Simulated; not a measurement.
# Layer-resolved density of states of Li/Rh(111)

The density of states of Li/Rh(111), projected onto the atoms of each layer (PBE, 6 × 6 k-points in the plane). Symbols along the top name the layers, the dashed line is the Fermi level. The brightest or darkest 1 % of values share one colour.

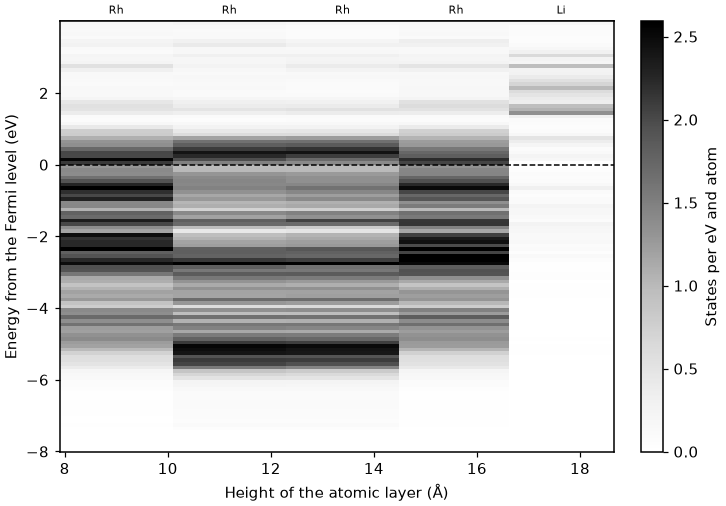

Within 1 eV of the Fermi level the Rh layer at 9.0 Å has the most states, 1.74 per eV and atom, and the Li layer at 17.6 Å (one atom a cell, where full layers have four) the fewest, 0.16. There is one Li atom to 25.0 Å² of surface. Li sits on the upper face alone, in fcc hollows; whether it would rather sit elsewhere isn't told here. The lower face is bare.

Values given without a source come from calculations.

Measured cost: 3.4 min on 4 threads of AMD EPYC (Zen 3), shared host (relaxation of atoms and DOS, PBE, LiRh16, 17 atoms, k-mesh 6×6×1, cutoff 420 eV).
